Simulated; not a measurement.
## Run report: Si₂NH₉O, geometry relaxation (part 1 of 2)

- system: Si₂NH₉O
- method: RHF/6-31G*

The input holds or restrains some coordinates. It belongs to a series of runs on one base structure; here: pulled along the bonds that form and break, towards end A.

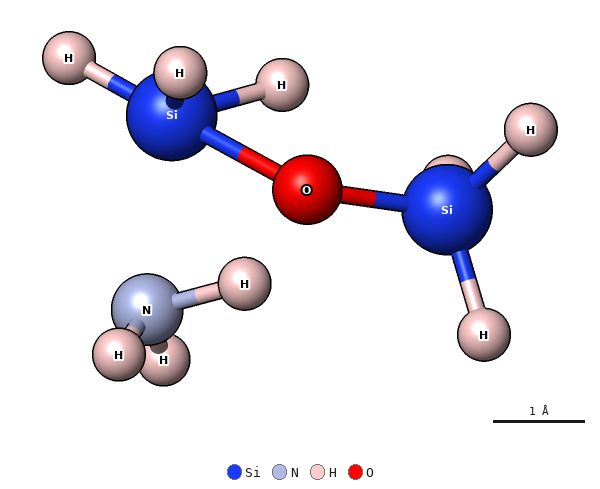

**Figure 1.** The input geometry (ball-and-stick view, seen on its broad side).

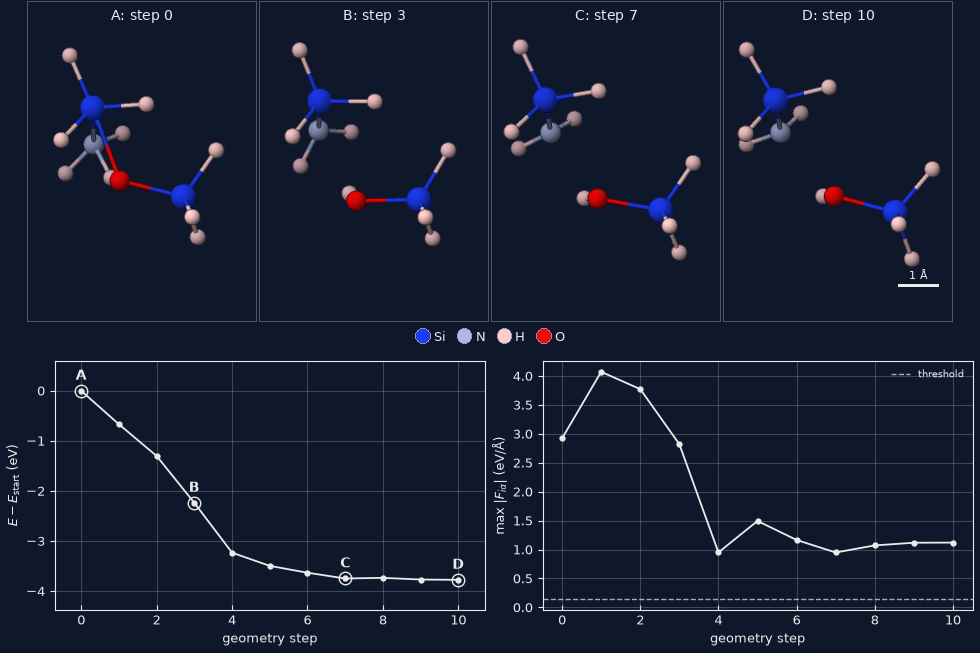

**Figure 2.** Frames of the restrained relaxation (ball-and-stick view, seen at a tilt) above the curves, on which the letters mark them (the first geometry is step 0 here and step 1 in the log).

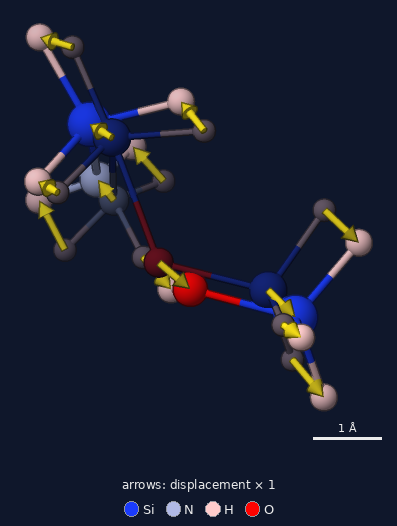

**Figure 3.** Start (faint) and end (solid) with the displacements as yellow arrows, at true length (ball-and-stick view, seen at a tilt). The two geometries are laid on each other by the best rigid fit. Over 10 geometry steps the energy falls by 3.774 eV. Largest force component: 2.9 eV/Å at the start, 1.1 eV/Å at the end. The atom that moves furthest after the best rigid fit is H4 (0.83 Å). Largest moves by element: H 0.83 Å, O 0.61 Å, Si 0.59 Å, N 0.39 Å. Among the contacts that change: N2–H13 1.291 → 2.254 Å, Si1–O8 1.980 → 2.894 Å, Si1–N2 2.170 → 1.790 Å, O8–H13 1.302 → 0.972 Å. New bonds form: O8–H13 (1.30 → 0.97 Å). Bonds break: Si1–O8 (1.98 → 2.89 Å). Among the angles that change: H3–N2–H4 120.0° → 108.3°, H5–Si1–H7 109.5° → 114.3°, Si1–N2–H3 120.0° → 115.8°. (Atoms are counted from 1 in the order of the input.)

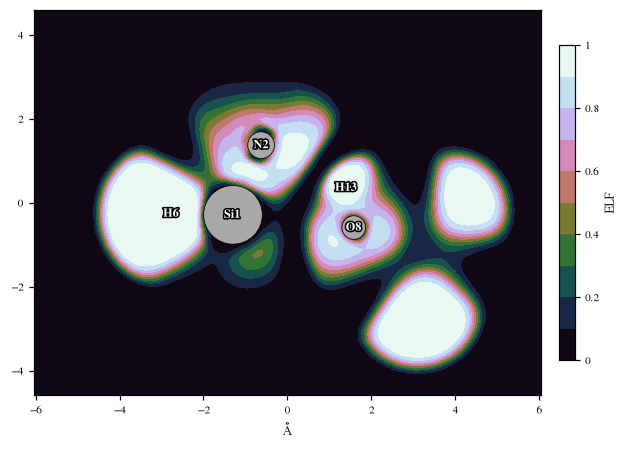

**Figure 4.** Electron localisation function on the plane of atoms N2, Si1 and H6. Grey discs, where drawn, cover atomic cores. Atoms in the plane: Si, N, H and O. Si1···O8 (2.89 Å): the ELF is only about 0.05 between them. Si–N (1.79 Å): the ELF peaks at about 0.95 between the atoms (a shared but strongly polarised pair). Si–H (1.48 Å): the ELF climbs to about 1 towards the hydrogen.

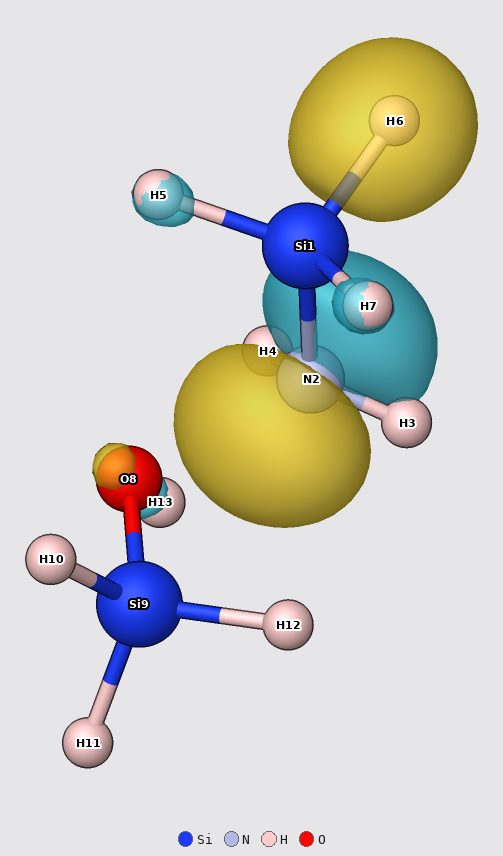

**Figure 5.** One frontier orbital at ±0.15 Å⁻³ᐟ² (yellow and cyan are the two phases), seen at an oblique angle. The HOMO, at −11.02 eV. It lies mainly on N2 (55 %), Si1 (15 %) and H6 (15 %).

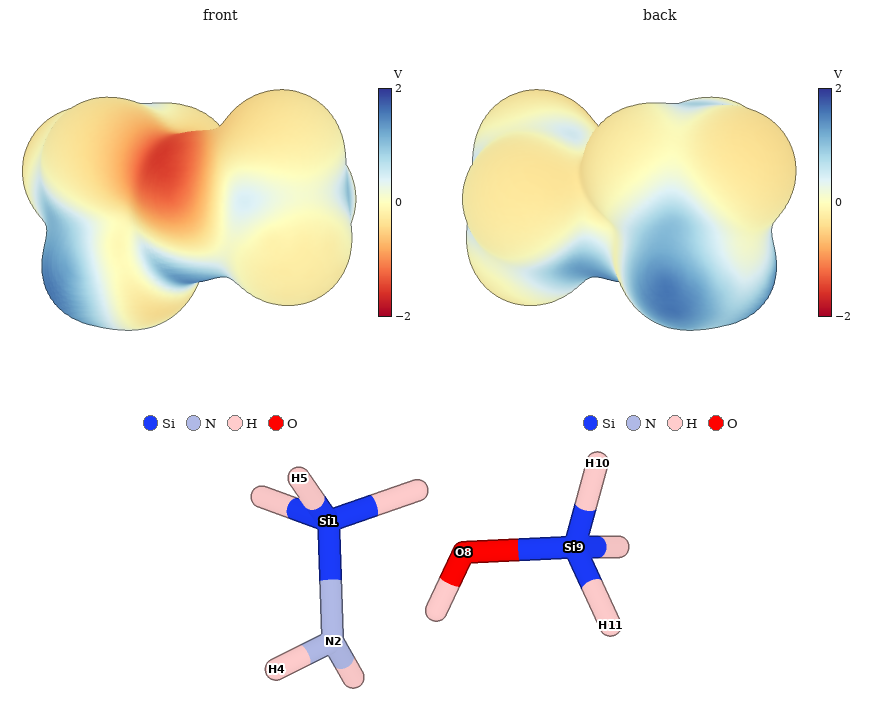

**Figure 6.** The electrostatic potential painted on the density surface at 0.001 e/bohr³, seen at a tilt and from behind; the colour scale runs from red (negative) to blue (positive). The bare structure is drawn below in the same view.

The input that produced these results follows, with the program's output.

Input file
```yaml
crystal:
  periodic: [false, false, false]
  atoms:
    - { symbol: Si, position_ang: [0.0, 0.0, 0.0] }
    - { symbol: "N", position_ang: [0.0, 0.0, 2.17] }
    - { symbol: H, position_ang: [-0.877, -0.2713, 2.7] }
    - { symbol: H, position_ang: [0.877, 0.2713, 2.7] }
    - { symbol: H, position_ang: [1.3768, 0.0, -0.4862] }
    - { symbol: H, position_ang: [-0.6877, 1.1914, -0.4862] }
    - { symbol: H, position_ang: [-0.6877, -1.1914, -0.4862] }
    - { symbol: O, position_ang: [1.0334, -1.5693, 0.6243] }
    - { symbol: Si, position_ang: [0.4633, -3.1494, 0.6523] }
    - { symbol: H, position_ang: [1.1755, -3.9422, -0.3456] }
    - { symbol: H, position_ang: [0.6835, -3.7235, 1.9765] }
    - { symbol: H, position_ang: [-0.9651, -3.1575, 0.3504] }
    - { symbol: H, position_ang: [0.6708, -1.0187, 1.7475] }
basis:
  gaussian: { orbitals: "6-31G*" }
hamiltonian:
  xc: hf
relax:
  f_tol: 0.15
  max_steps: 25
  restrain:
    - { distance: [0, 7], at: 2.88, k: 30.0 }
    - { distance: [12, 1], at: 2.26, k: 30.0 }
    - { distance: [0, 1], at: 1.82, k: 30.0 }
    - { distance: [12, 7], at: 1.01, k: 30.0 }
output:
  orbitals: {}
```

Launch command:
```bash
dft run input.yaml --threads 1 --pin off --max-ram 2048MiB --backend cpu --events-out ev --progress --plain --runs-dir out
```

What the program printed
```
The last accepted step is kept in [file] (removed where the run ends without a failure and the disk answers)
Engine: dft, aarch64-unknown-linux-gnu
Functional definition: HF
  exchange = exact_x
  correlation = 0
950 factors; integrals over basis functions are off by at most 6.7e-4 eV
mean field evaluation 1: about -19378.2947 eV, gradient 4.0e1 eV
mean field evaluation 2: about -19378.3983 eV, gradient 4.1e1 eV
mean field evaluation 4: about -19382.0012 eV, gradient 3.8e0 eV
mean field evaluation 8: about -19382.0509 eV, gradient 2.8e-4 eV
mean field -19382.05092958 eV, -712.2772340362 hartree, gradient 1.1e-5 eV, S^2 0.000000; 0 other end points of the search recorded, 0 dependent functions left out
the calculation of the forces begins
reference -19382.05092958 eV, -712.2772340362 hartree; 26, 26 occupied and 60, 60 virtual orbitals, 950 factors
relax step   1: F+E_penalty+E_count = -19382.05092958 eV  Δ(F+E_penalty+E_count) = +0.000e0 eV  max|allowed force component| = 2.923e0 eV/Å  E_restraint = 29.35959474 eV  max|allowed force component, restraints' pulls added| = 2.607e1 eV/Å  Δτ_max = 0.0000 Å  (33 SCF iters, accepted)
  distance Si 0 - O 7 = 1.9800 Å
  distance H 12 - N 1 = 1.2908 Å
  distance Si 0 - N 1 = 2.1700 Å
  distance H 12 - O 7 = 1.3024 Å
these checks for a lower state are left out or cut short: starts, cluster_reference, orbital_swaps, neighbouring_geometries, increment
950 factors; integrals over basis functions are off by at most 6.7e-4 eV
mean field evaluation 16: about -19382.7196 eV, gradient 3.7e-4 eV
mean field -19382.71959753 eV, -712.3018071298 hartree, gradient 2.3e-5 eV, S^2 0.000000; 0 other end points of the search recorded, 0 dependent functions left out
[... from here on the field's lines of each further geometry are left out, up to the last ...]
relax step   2: F+E_penalty+E_count = -19382.71959753 eV  Δ(F+E_penalty+E_count) = -6.687e-1 eV  max|allowed force component| = 4.072e0 eV/Å  E_restraint = 13.87244531 eV  max|allowed force component, restraints' pulls added| = 1.980e1 eV/Å  Δτ_max = 0.1947 Å  (39 SCF iters, accepted)
relax step   3: F+E_penalty+E_count = -19383.35262944 eV  Δ(F+E_penalty+E_count) = -6.330e-1 eV  max|allowed force component| = 3.773e0 eV/Å  E_restraint = 4.77909385 eV  max|allowed force component, restraints' pulls added| = 9.225e0 eV/Å  Δτ_max = 0.1948 Å  (31 SCF iters, accepted)
relax step   4: F+E_penalty+E_count = -19384.28855863 eV  Δ(F+E_penalty+E_count) = -9.359e-1 eV  max|allowed force component| = 2.822e0 eV/Å  E_restraint = 0.56091026 eV  max|allowed force component, restraints' pulls added| = 3.885e0 eV/Å  Δτ_max = 0.1949 Å  (31 SCF iters, accepted)
relax step   5: F+E_penalty+E_count = -19385.28270725 eV  Δ(F+E_penalty+E_count) = -9.941e-1 eV  max|allowed force component| = 9.504e-1 eV/Å  E_restraint = 0.03712439 eV  max|allowed force component, restraints' pulls added| = 8.042e-1 eV/Å  Δτ_max = 0.1923 Å  (31 SCF iters, accepted)
relax step   6: F+E_penalty+E_count = -19385.54633682 eV  Δ(F+E_penalty+E_count) = -2.636e-1 eV  max|allowed force component| = 1.494e0 eV/Å  E_restraint = 0.03358644 eV  max|allowed force component, restraints' pulls added| = 5.955e-1 eV/Å  Δτ_max = 0.1946 Å  (31 SCF iters, accepted)
relax step   7: F+E_penalty+E_count = -19385.68335639 eV  Δ(F+E_penalty+E_count) = -1.370e-1 eV  max|allowed force component| = 1.165e0 eV/Å  E_restraint = 0.04734368 eV  max|allowed force component, restraints' pulls added| = 4.744e-1 eV/Å  Δτ_max = 0.2000 Å  (31 SCF iters, accepted)
relax step   8: F+E_penalty+E_count = -19385.79822398 eV  Δ(F+E_penalty+E_count) = -1.149e-1 eV  max|allowed force component| = 9.494e-1 eV/Å  E_restraint = 0.05420356 eV  max|allowed force component, restraints' pulls added| = 4.170e-1 eV/Å  Δτ_max = 0.2000 Å  (30 SCF iters, accepted)
relax step   9: F+E_penalty+E_count = -19385.78598819 eV  Δ(F+E_penalty+E_count) = +1.224e-2 eV  max|allowed force component| = 1.072e0 eV/Å  E_restraint = 0.04041319 eV  max|allowed force component, restraints' pulls added| = 1.264e0 eV/Å  Δτ_max = 0.1945 Å  (31 SCF iters, accepted)
relax step  10: F+E_penalty+E_count = -19385.81935503 eV  Δ(F+E_penalty+E_count) = -3.337e-2 eV  max|allowed force component| = 1.118e0 eV/Å  E_restraint = 0.03690358 eV  max|allowed force component, restraints' pulls added| = 2.896e-1 eV/Å  Δτ_max = 0.1337 Å  (29 SCF iters, accepted)
the calculation of the forces begins
reference -19385.82514448 eV, -712.4159338753 hartree; 26, 26 occupied and 60, 60 virtual orbitals, 950 factors
```

Timing: the run behind this (13 atoms in its input) took 25 s of wall time on one thread of Arm Neoverse V1, with a peak memory of 0.16 GiB. The host was shared, so the time is rough. The program was a development build.
